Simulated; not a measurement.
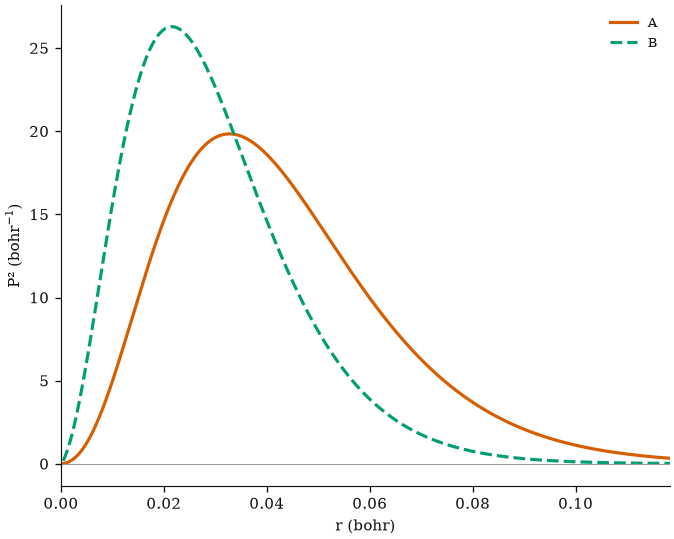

Two nuclei with the same 8 electrons, [He] 2s2 2p4 (open shells shared over both j by 2j + 1), were computed: Am⁸⁷⁺; Mc¹⁰⁷⁺. Level of theory: Dirac Kohn-Sham, BLYP, spin-unpolarised, spherical densities, finite nucleus. Computed with the in-house radial solver.

The plot shows P² of the 2p1/2 orbital in both runs (large components where relativistic).

Which curve belongs to which run?

Answer. A is Am⁸⁷⁺ (⟨r⟩ = 0.0422 bohr, eigenvalue −32.62 keV); B is Mc¹⁰⁷⁺ (⟨r⟩ = 0.0286 bohr, eigenvalue −55.55 keV). The larger nuclear charge pulls the orbital in.

Timing: two timed runs behind this took 0.04 s of wall time each, on one thread (processor not recorded).
